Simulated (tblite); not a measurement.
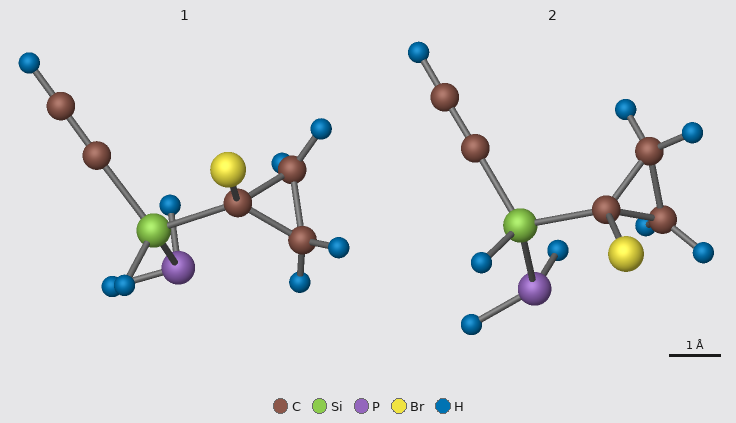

Two geometries of C5H8BrPSi, drawn at one scale. One is the start of a relaxation, the other its converged end. The picture is a ball-and-stick view, seen at a tilt.

Computed with tblite, GFN2-xTB geometry optimisation, gas phase. 

Which one is relaxed?

Structure 1 is the relaxed one. The energy falls by 98.5 kJ/mol in 162 geometry steps. The largest move after the best rigid fit is that of the Br atom, 1.76 Å. Largest moves by element: Br 1.76 Å, H 1.57 Å, C 0.72 Å, P 0.68 Å, Si 0.23 Å. Some distances before and after: H–P 1.455 → 1.380 Å, P–Si 2.195 → 2.249 Å, C–H 1.131 → 1.080 Å, C–Si 1.803 → 1.852 Å. Among the angles between lasting bonds that change: H–P–H 111.8° → 92.3°, Si–P–H 112.7° → 95.4°, Si–P–H 108.8° → 93.9°. Among other motions, torsion angles change about C–Si by about 60°. The run took 2.7 s on 1 thread of Arm Neoverse N1 (shared host).
